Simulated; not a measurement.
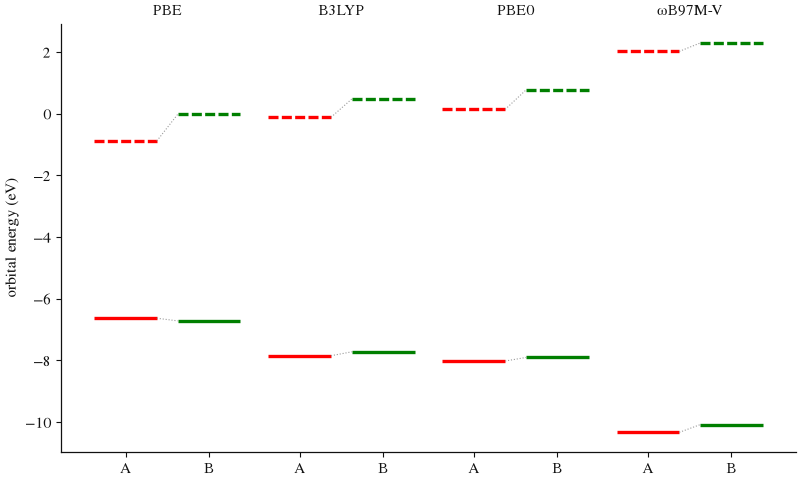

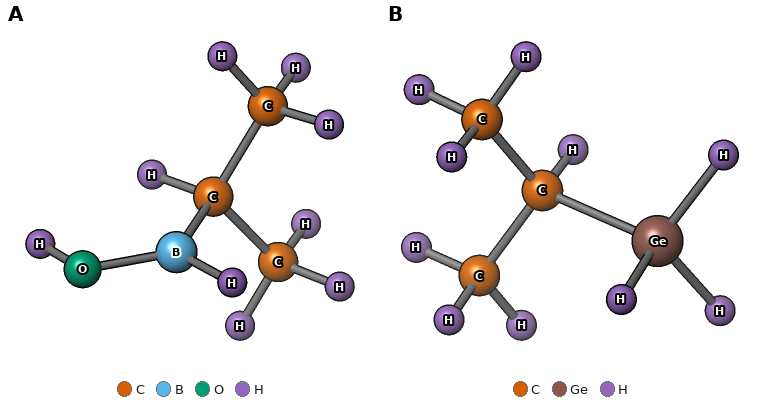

One change: A, C₃H₉BO (SMILES CC(C)BO), becomes B, C₃H₁₀Ge (SMILES C[CH](C)[GeH3]). BH₂O (bound through B) on C is replaced by GeH₃. HOMO (solid) and LUMO (dashed) computed in def2-TZVPP at PBE0-D4/def2-TZVP geometries, both minima by their frequencies, gas phase. Empty levels above zero depend strongly on the basis.

What does the change do to HOMO and LUMO?

Answer. PBE: the HOMO falls by 0.09 eV, the LUMO rises by 0.86 eV, and the separation goes from 5.75 to 6.70 eV. B3LYP: the HOMO rises by 0.13 eV, the LUMO rises by 0.60 eV, and the separation goes from 7.73 to 8.20 eV. PBE0: the HOMO rises by 0.12 eV, the LUMO rises by 0.63 eV, and the separation goes from 8.16 to 8.67 eV. ωB97M-V: the HOMO rises by 0.25 eV, the LUMO rises by 0.27 eV, and the separation goes from 12.35 to 12.37 eV.

Do the functionals agree on the effect?

Answer. Not on every direction; the HOMO shift lies between −0.09 and 0.25 eV and the LUMO shift between 0.27 and 0.86 eV, while the separations themselves differ by up to 6.6 eV between functionals.

Known limits of this run: one conformer of each flexible molecule.
